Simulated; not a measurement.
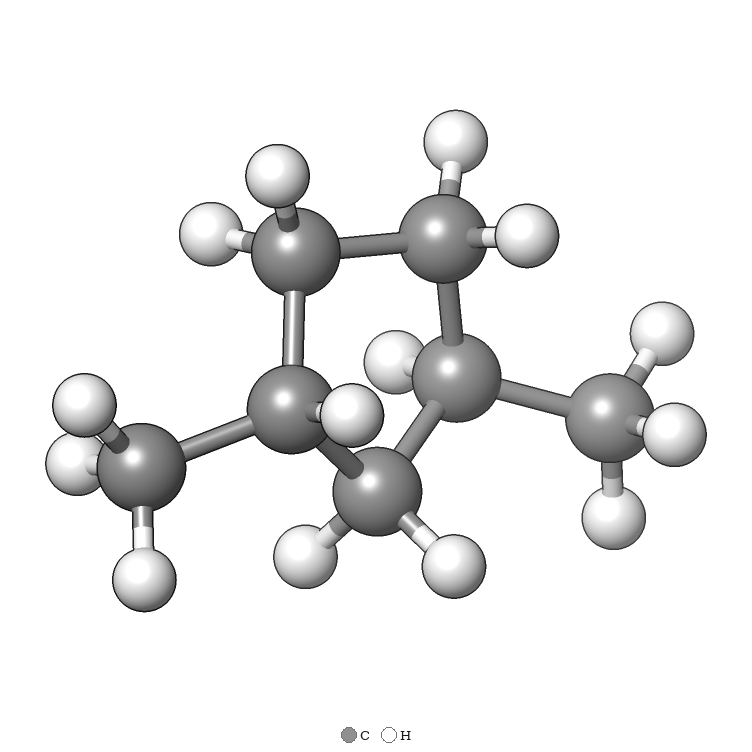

The structure as it stands in the input.

Input file:

```yaml
crystal:
  periodic: [false, false, false]
  atoms:
    - {symbol: C, position_ang: [0.339666, -2.524565, 0.442742]}
    - {symbol: C, position_ang: [0.345668, -1.019335, 0.622538]}
    - {symbol: C, position_ang: [-1.001213, -0.428424, 1.043697]}
    - {symbol: C, position_ang: [-0.882280, 1.035000, 0.652189]}
    - {symbol: C, position_ang: [-0.226589, 0.980702, -0.728959]}
    - {symbol: C, position_ang: [0.447096, 2.270785, -1.153071]}
    - {symbol: C, position_ang: [0.724035, -0.232364, -0.649952]}
    - {symbol: H, position_ang: [0.054212, -3.037062, 1.365602]}
    - {symbol: H, position_ang: [1.324365, -2.896522, 0.147216]}
    - {symbol: H, position_ang: [-0.372870, -2.816228, -0.335399]}
    - {symbol: H, position_ang: [1.070644, -0.769665, 1.406775]}
    - {symbol: H, position_ang: [-1.219717, -0.587284, 2.102702]}
    - {symbol: H, position_ang: [-1.807370, -0.902206, 0.469600]}
    - {symbol: H, position_ang: [-1.834761, 1.570939, 0.647026]}
    - {symbol: H, position_ang: [-0.219142, 1.554934, 1.354949]}
    - {symbol: H, position_ang: [-1.015355, 0.749790, -1.455262]}
    - {symbol: H, position_ang: [-0.262471, 3.102319, -1.182544]}
    - {symbol: H, position_ang: [1.244570, 2.536881, -0.451997]}
    - {symbol: H, position_ang: [0.894918, 2.180953, -2.146402]}
    - {symbol: H, position_ang: [1.767826, 0.093119, -0.611744]}
    - {symbol: H, position_ang: [0.628765, -0.861757, -1.539711]}
basis:
  gaussian: {orbitals: def2-SVP}
hamiltonian: {xc: {name: BLYP}}
md: {timestep: 1 fs, n_steps: 20, ensemble: nvt_nose_hoover, temperature: 700, initial_velocities: maxwell_boltzmann, seed: 70}
```

Command:

```sh
dft run in.yaml --threads 2 --pin off --events-out ev --progress --plain --max-ram 32768MiB --backend cpu
```

What the program printed (its end):

```
mean field -7476.25442329 eV, -274.7472824686 hartree, gradient 1.1e-5 eV, S^2 0.000000; 1 other end points of the search recorded, 0 dependent functions left out
the calculation of the forces begins
reference -7476.25479065 eV, -274.7472959690 hartree; 28, 28 occupied and 140, 140 virtual orbitals, 1918 factors
md step    20: t =    20.00 fs  T =   271.2 K  F+E_penalty+E_count = -7476.25442329 eV  E_kin = 0.665976 eV  conserved = -7475.60282812 eV  (52 SCF iters)
Total energy: -7476.25479065 eV, -274.7472959690 hartree
Atom 0 at     0.361418    -2.686336     0.520402 Å, force     1.194375     2.811497     0.992604 eV/Å
Atom 1 at     0.351682    -1.101438     0.683709 Å, force     1.682616     1.836034    -1.567137 eV/Å
Atom 2 at    -0.994389    -0.500314     1.072427 Å, force    -1.053431     0.310492    -0.640864 eV/Å
Atom 3 at    -0.953998     1.047375     0.641647 Å, force     2.396050    -1.276842     1.238098 eV/Å
Atom 4 at    -0.242066     1.096617    -0.778476 Å, force     0.547621    -0.178499     0.556192 eV/Å
Atom 5 at     0.526480     2.430099    -1.209776 Å, force    -1.288557     1.040882    -0.006829 eV/Å
Atom 6 at     0.692645    -0.232642    -0.715356 Å, force    -0.339991    -1.050660    -0.269113 eV/Å
Atom 7 at     0.148545    -2.986373     1.535923 Å, force    -0.279352    -1.041028     0.672843 eV/Å
Atom 8 at     1.325444    -3.099482     0.188493 Å, force     0.164927    -0.013927    -0.070232 eV/Å
Atom 9 at    -0.423813    -2.925025    -0.157171 Å, force    -1.085144    -0.646705    -0.868916 eV/Å
Atom 10 at     1.175768    -0.605148     1.325442 Å, force    -0.880791    -1.373484     0.006362 eV/Å
Atom 11 at    -1.341412    -0.605099     2.134013 Å, force     0.450898    -0.014453    -0.175984 eV/Å
Atom 12 at    -1.801970    -1.070969     0.475408 Å, force     0.598981     0.788664     0.384821 eV/Å
Atom 13 at    -1.911808     1.411739     0.906414 Å, force    -1.938574     1.049500    -0.844253 eV/Å
Atom 14 at    -0.349545     1.620011     1.426210 Å, force     0.108003    -0.606975    -0.634613 eV/Å
Atom 15 at    -1.017725     0.970197    -1.528643 Å, force    -0.519271    -0.377372    -0.547747 eV/Å
Atom 16 at    -0.173249     3.404586    -1.202856 Å, force     1.071606    -1.827297     0.288995 eV/Å
Atom 17 at     1.392203     2.627681    -0.548610 Å, force    -0.008387     0.091879     0.142005 eV/Å
Atom 18 at     0.928894     2.444663    -2.268819 Å, force    -0.306676    -0.538724     0.606476 eV/Å
Atom 19 at     1.777246     0.034865    -0.746482 Å, force    -0.256274     0.039951     0.181293 eV/Å
Atom 20 at     0.579959    -0.964579    -1.594477 Å, force    -0.258627     0.977067     0.556002 eV/Å
Dipole moment:    -0.012385    -0.023355     0.009648 e Å
```

The run converged.

Timing: the calculation behind this (21 atoms in its input) needed 73 s of wall time on 2 threads of AMD EPYC 7R13. The host was shared with other jobs. The program was a development build.
